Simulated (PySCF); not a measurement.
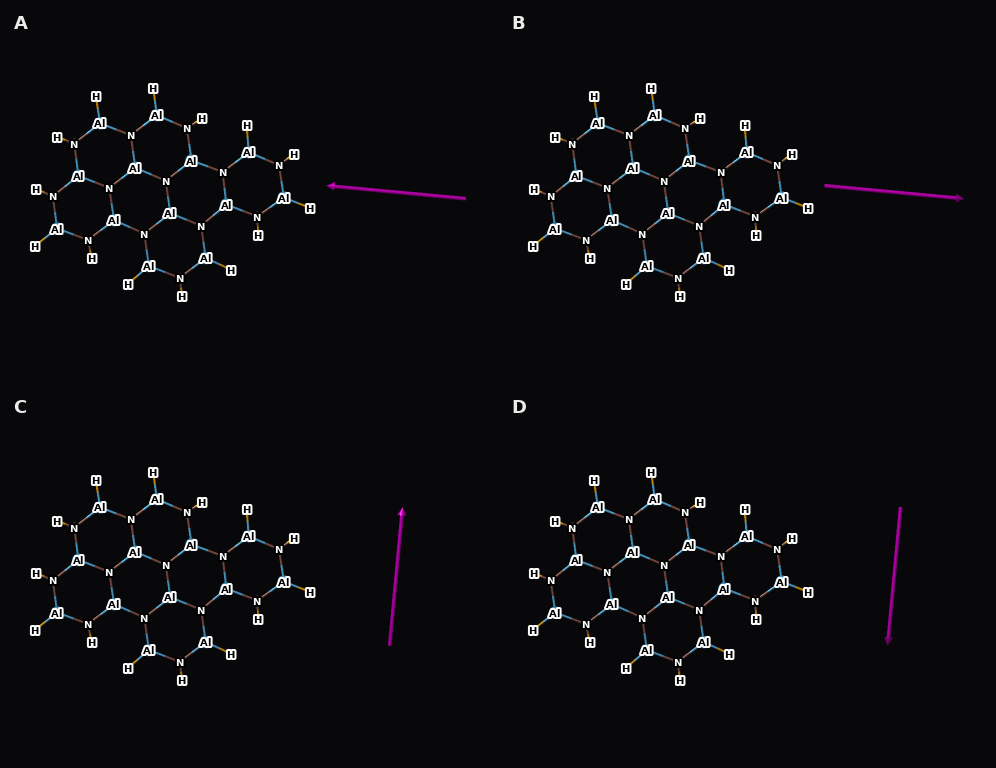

The same molecule four times, each with an arrow. The computed structure is the end point of a GFN2-xTB optimisation. No frequency run is at hand to confirm it as a minimum. Properties computed with CAM-B3LYP/def2-SVP, gas phase (PySCF 2.14.0).

### Which arrow points along the dipole moment, from the negative to the positive end?

D. The dipole moment is 1.08 D.

The geometry is semi-empirical. Around Al such bond lengths and angles can be off by a tenth of an ångström or more and by several degrees, and values that hang on the shape move with them.

Timing: the TDDFT CAM-B3LYP/def2-SVP run behind this (40 atoms in its input) took 2.7 min of wall time on 4 threads of Intel Xeon Platinum 8488C, with a peak memory of 3.1 GiB. The host was shared with other jobs, which can slow a run.
